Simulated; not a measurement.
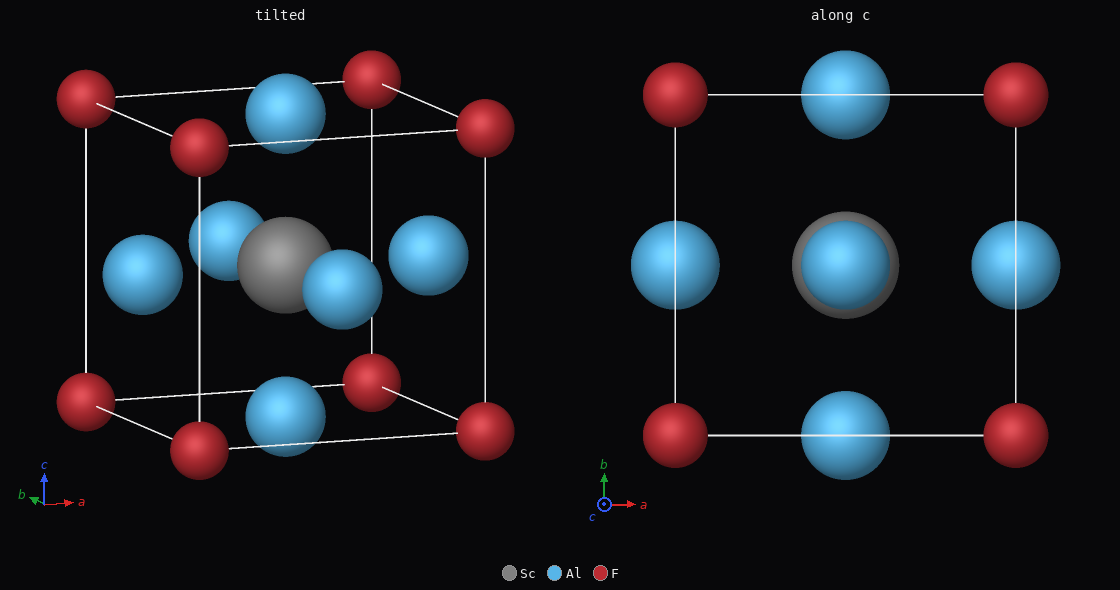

This spheres-only model is shown slightly off an axis and along the c axis. The parallelepiped is the conventional unit cell. Cell: a = 5.46 Å, b = 5.46 Å, c = 5.46 Å, α = 90.00°, β = 90.00°, γ = 90.00°.

The structure was taken from a structure type filled with these elements by a generator (whether the compound takes this form wasn't checked). Earlier steps of the study may have refined or changed the cell and positions. It went into a calculation with the program.

> What structure is drawn here?

Its composition is ScAl₃F. Its lattice is primitive cubic, its space group Pm-3m (No. 221). The arrangement is known as cubic antiperovskite. With Z = 1, the cell contains 1 Sc, 3 Al, 1 F.

Method: DFT PBE, scalar-relativistic, plane waves, PAW; a 420 eV plane-wave basis, 8×8×8 k-mesh, Gaussian smearing of 0.1 eV, no spin polarisation.

> Is it conducting or gapped at this level?

A metal: bands cross the Fermi level.

> What does a Bader analysis give?

Sc +0.89 e; Al -0.04 e; F -0.77 e.

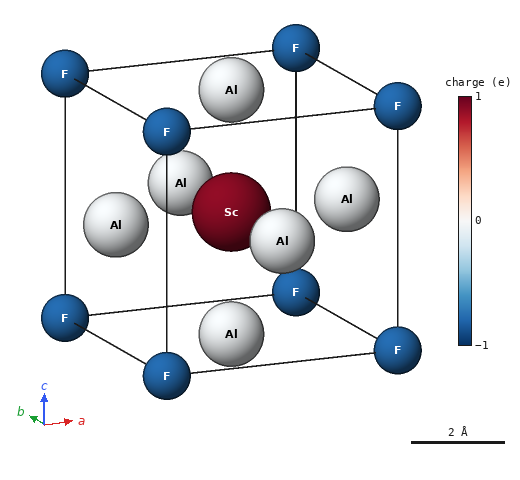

The atoms coloured by those charges. The run's cell of 5 atoms is drawn.

> Do the forces and the stress vanish for this geometry?

Yes. All forces vanish to within 0.01 eV/Å. The pressure is 0.0 GPa, close to zero.

Timing: the PBE single point behind this (5 atoms in its input) took 98 s of wall time on one thread of Intel Xeon at 2.7 GHz, with a peak memory of 0.53 GiB. Command: `dft run input.yaml --threads 1 --pin off --max-ram 2560MiB --backend cpu --events-out ev --progress --plain --runs-dir out`. The host was shared with other jobs. The program was a development build.
